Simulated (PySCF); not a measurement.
# C3H10AlN: the cost of one run

Computed with PySCF 2.14.0, with density-fitted response routines of our own, on a single molecule in the gas phase. Atoms are numbered from 0 throughout.

## 1. Starting geometry

15 atoms, charge 0, multiplicity 1; geometry from: GFN2-xTB. The atoms were then displaced at random by about 0.01 Å, so the start is not that level's minimum.

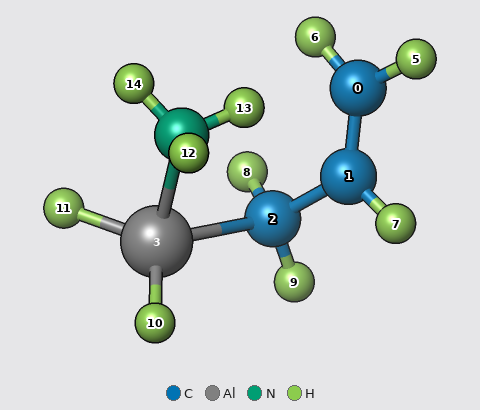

As it starts; carbon blue, aluminium grey, nitrogen teal, hydrogen green, atoms numbered.

## 2. Optimising the geometry at PBE0-D3(BJ)/def2-SVP

The job: settings as JSON, then the geometry in Å.

```
{"job": {"xc": "PBE0", "basis": "def2-SVP", "d3": "d3bj", "grid": 1, "shake": 0.01, "kind": "geom"}, "charge": 0, "multiplicity": 1}
C     -1.644300     0.964300    -0.240270
C     -1.094280    -0.072490    -0.820120
C     -0.630140    -1.270590    -0.115710
Al     1.321560    -1.074070     0.628200
N      1.233540     0.961210     0.865870
H     -1.963770     1.863220    -0.812670
H     -1.918920     0.989320     0.803500
H     -0.866480    -0.023950    -1.886720
H     -1.242400    -1.450360     0.795300
H     -0.708750    -2.148300    -0.746970
H      2.499370    -1.222990    -0.317430
H      1.504600    -1.505170     2.123610
H      1.926230     1.480650     0.351960
H      0.299040     1.234780     0.494950
H      1.269370     1.257060     1.847620
```

On the command line:

```sh
> OMP_NUM_THREADS=1 python probes_run.py task.json out
```

This one command runs all jobs of the session in turn.

Q: Estimate the wall time and peak memory of this first job on 1 thread of Arm Neoverse V1, shared host.

About 81 s, with a peak of 0.58 GiB.
